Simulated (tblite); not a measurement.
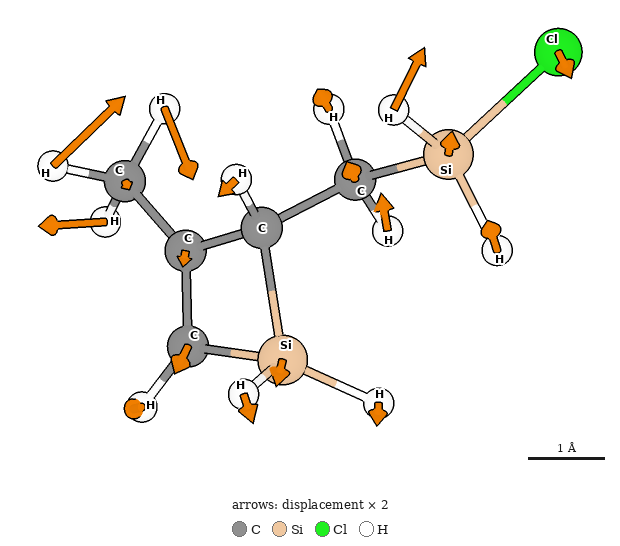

A relaxation of C5H11ClSi2. The starting structure is drawn; orange arrows show the displacements, 2 times their true length. The two geometries are superimposed by the best rigid fit.

Style: ball-and-stick. Shown at a tilt.

Method: GFN2-xTB geometry optimisation, gas phase (tblite 0.8.0). 

> Which element moves most?

Hydrogen: up to 0.70 Å, against 0.26 Å for carbon.

> Describe the change and its energy.

After 119 geometry steps the energy has fallen by 24.1 kcal/mol. An H atom moves most after the best rigid fit: 0.70 Å. By element the largest moves are H 0.70 Å, C 0.26 Å, Cl 0.24 Å, Si 0.21 Å. Among the contacts that change: C–Si 1.821 → 1.935 Å, C–Si 1.790 → 1.880 Å, Cl–Si 2.089 → 2.023 Å, C–C 1.278 → 1.341 Å. Among the angles between lasting bonds that change: C–C–C 95.7° → 104.8°, Si–C–H 129.4° → 138.3°, C–C–Si 102.0° → 95.0°. Among other motions, torsion angles change about C–C by about 40°. Cost: 3.5 s on 1 thread of Intel(R) Xeon(R) Processor @ 2.70GHz, on a shared host.
